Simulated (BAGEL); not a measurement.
# SiH2O (oxosilane): HF/3-21G (density fitting with qzvpp-jkfit)

What is the vertical ionisation energy of SiH2O (oxosilane) at HF/3-21G (density fitting with qzvpp-jkfit)? 

Program for the calculation: BAGEL 1.2.2.

1 further run of the same task is left out (set aside as unsound or not needed). Runs told in other sessions of the task aren't counted.

## (1) The system as given

The species is SiH2O (4 atoms), meant as a singlet with charge 0. As SMILES, `O=[SiH2]`. The shape is that of a PBE0-D4/def2-TZVP optimisation.

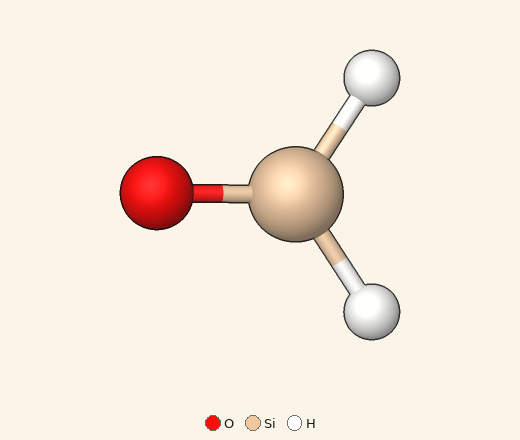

Viewed from a chosen angle; oxygen red, silicon light orange, hydrogen white.

## (2) The energy at HF/3-21G (density fitting with qzvpp-jkfit)

Contents of calc.json:

```json
{ "bagel" : [

{
  "title" : "molecule",
  "basis" : "3-21g",
  "df_basis" : "qzvpp-jkfit",
  "angstrom" : true,
  "geometry" : [
    { "atom" : "O", "xyz" : [   -0.283200,    0.413500,    1.469500 ] },
    { "atom" : "Si", "xyz" : [   -0.006700,    0.009800,    0.034900 ] },
    { "atom" : "H", "xyz" : [    0.439900,   -1.346000,   -0.376200 ] },
    { "atom" : "H", "xyz" : [   -0.150000,    0.922700,   -1.128300 ] }
  ]
},
{
  "title" : "hf"
},
{
  "title" : "print",
  "file" : "orbitals.molden",
  "orbitals" : true
}

]}
```

Launch:

```bash
$ BAGEL_NUM_THREADS=1 BAGEL calc.json > calc.out
```

Log:

```text
* using 1 threads per process

  ===============================================================
  ===============================================================

  *** Geometry ***

  { "atom" : "O", "xyz" : [     -0.535170,      0.781402,      2.776953 ] },
  { "atom" : "Si", "xyz" : [     -0.012661,      0.018519,      0.065951 ] },
  { "atom" : "H", "xyz" : [      0.831291,     -2.543571,     -0.710915 ] },
  { "atom" : "H", "xyz" : [     -0.283459,      1.743650,     -2.132178 ] },

  Number of auxiliary basis functions:      241

  Since a DF basis is specified, we compute 2- and 3-index integrals:
    o Being stored without compression. Storage requirement is 0.001 GB

  Number of basis functions:       26
  Number of electrons      :       24

    * METHOD: MOLECULE                             0.04

  *** RHF ***

  === Nuclear Repulsion ===
    52.4847899944

      * DIIS with orbital gradients will be used.

  === RHF iteration (3-21g) ===
      0       -362.73419404          0.05771661           0.01
      1       -362.70007315          0.06928558           0.00
      2       -362.95210667          0.00244230           0.01
      3       -362.95301760          0.00091002           0.00
      4       -362.95323240          0.00041046           0.00
      5       -362.95329072          0.00011622           0.00
      6       -362.95329317          0.00001794           0.00
      7       -362.95329322          0.00000634           0.00
      8       -362.95329323          0.00000080           0.00
      9       -362.95329323          0.00000010           0.00
     10       -362.95329323          0.00000002           0.00
     11       -362.95329323          0.00000000           0.00
    * SCF iteration converged.

    * Permanent dipole moment:
           (   -0.267181,     0.390093,     1.385949) a.u.

    * METHOD: HF                                   0.09

    * METHOD: PRINT                                0.00

  ===============================================================
```

Wall time 0.29 s (1 thread of Arm Neoverse V1, shared host).

## (3) The doublet cation at the same level

Contents of calc.json:

```json
{ "bagel": [

{
  "title": "molecule",
  "basis": "3-21g",
  "df_basis": "qzvpp-jkfit",
  "angstrom": "true",
  "geometry": [
    { "atom": "O", "xyz": [   -0.283200,    0.413500,    1.469500 ] },
    { "atom": "Si", "xyz": [   -0.006700,    0.009800,    0.034900 ] },
    { "atom": "H", "xyz": [    0.439900,   -1.346000,   -0.376200 ] },
    { "atom": "H", "xyz": [   -0.150000,    0.922700,   -1.128300 ] }
  ]
},
{
  "title": "uhf",
  "charge": 1,
  "nopen": 1
},
{
  "title": "print",
  "file": "orbitals.molden",
  "orbitals": "true"
}

]}
```

Launch:

```bash
$ BAGEL_NUM_THREADS=1 BAGEL calc.json > calc.out
```

Log:

```text
* using 1 threads per process

  ===============================================================
  ===============================================================

  *** Geometry ***

  { "atom" : "O", "xyz" : [     -0.535170,      0.781402,      2.776953 ] },
  { "atom" : "Si", "xyz" : [     -0.012661,      0.018519,      0.065951 ] },
  { "atom" : "H", "xyz" : [      0.831291,     -2.543571,     -0.710915 ] },
  { "atom" : "H", "xyz" : [     -0.283459,      1.743650,     -2.132178 ] },

  Number of auxiliary basis functions:      241

  Since a DF basis is specified, we compute 2- and 3-index integrals:
    o Being stored without compression. Storage requirement is 0.001 GB

  Number of basis functions:       26
  Number of electrons      :       24

    * METHOD: MOLECULE                             0.04

  *** Open-shell HF ***

  === Nuclear Repulsion ===
    52.4847899944

      * DIIS with orbital gradients will be used.

  === UHF iteration (3-21g) ===
      0       -362.26921054          0.11841706           0.01
      1       -362.12373302          0.18426589           0.01
      2       -362.08119287          0.19055014           0.01
      3       -362.58902303          0.01708002           0.01
      4       -362.61619354          0.01312228           0.01
      5       -362.63299848          0.00765352           0.01
      6       -362.63459114          0.00207639           0.01
      7       -362.63535280          0.00050202           0.01
      8       -362.63547769          0.00016500           0.01
      9       -362.63553902          0.00008286           0.01
     10       -362.63556002          0.00000667           0.01
     11       -362.63556030          0.00000400           0.01
     12       -362.63556035          0.00000362           0.01
     13       -362.63556049          0.00000162           0.01
     14       -362.63556049          0.00000041           0.01
     15       -362.63556050          0.00000016           0.01
     16       -362.63556050          0.00000006           0.01
     17       -362.63556050          0.00000004           0.01
     18       -362.63556050          0.00000003           0.01
     19       -362.63556050          0.00000002           0.01
     20       -362.63556050          0.00000001           0.01
     21       -362.63556050          0.00000000           0.01
    * SCF iteration converged.

    * S^2 (UHF) is 0.7637

    * Permanent dipole moment:
           (   -0.254056,     0.370901,     1.317946) a.u.

    * METHOD: UHF                                  0.19

    * METHOD: PRINT                                0.00

  ===============================================================
```

Wall time 0.37 s (1 thread of Arm Neoverse V1, shared host).

## (4) Outcome

At HF/3-21G (density fitting with qzvpp-jkfit):

| quantity | value |
| --- | --- |
| singlet SiH2O: total energy | -362.95329 Eh |
| singlet SiH2O: dipole moment | 3.72 D |
| singlet SiH2O: HOMO energy | -11.67 eV |
| singlet SiH2O: LUMO energy | 1.66 eV |
| singlet SiH2O: HOMO–LUMO gap | 13.33 eV |
| doublet cation: total energy | -362.63556 Eh |
| doublet cation: ⟨S²⟩ | 0.764 |
| vertical ionisation energy (to the doublet cation) | 8.646 eV |

Removing an electron at fixed nuclei costs 8.65 eV (834 kJ/mol). The negative HOMO energy of the first species, 11.67 eV, lies 3.02 eV above that difference.
